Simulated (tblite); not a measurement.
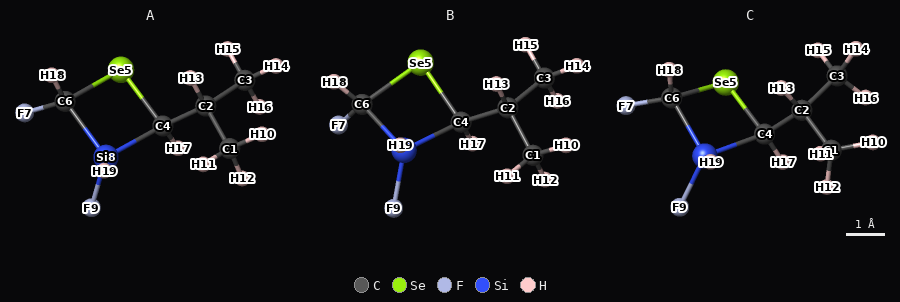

3 geometries from one relaxation of C₅H₁₀F₂SeSi, in shuffled order. A ball-and-stick model, seen at a tilt.

Method: tblite, GFN2-xTB geometry optimisation, gas phase. 

> Put them in the order of the run, from the start to the converged end.

C, A, B. They are steps 0, 50, 139, at +0.760 eV, +0.040 eV relative to the last. H18 moves most after the best rigid fit: 1.08 Å. By element the largest moves are H 1.08 Å, F 0.86 Å, Se 0.75 Å, C 0.40 Å, Si 0.36 Å. Some distances before and after: C6–Si8 1.847 → 1.925 Å, C4–Se5 1.958 → 2.023 Å, Si8–F9 1.672 → 1.607 Å, Se5–C6 1.938 → 1.989 Å. Among the angles between lasting bonds that change: Se5–C4–H17 115.1° → 106.7°, C4–Si8–H19 111.5° → 118.6°, Si8–C6–H18 113.2° → 119.8°. Among other motions, torsion angles change about C1–C2 by about 50°, C4–Si8 by about 35°, C4–Se5 by about 30°. The energy falls by 0.760 eV in 139 geometry steps.

Cost: the GFN2-xTB geometry optimisation behind this (19 atoms in its input) needed 2.3 s on one thread of Arm Neoverse N1, with a peak memory of 0.18 GiB. The host was shared, so the time is rough.
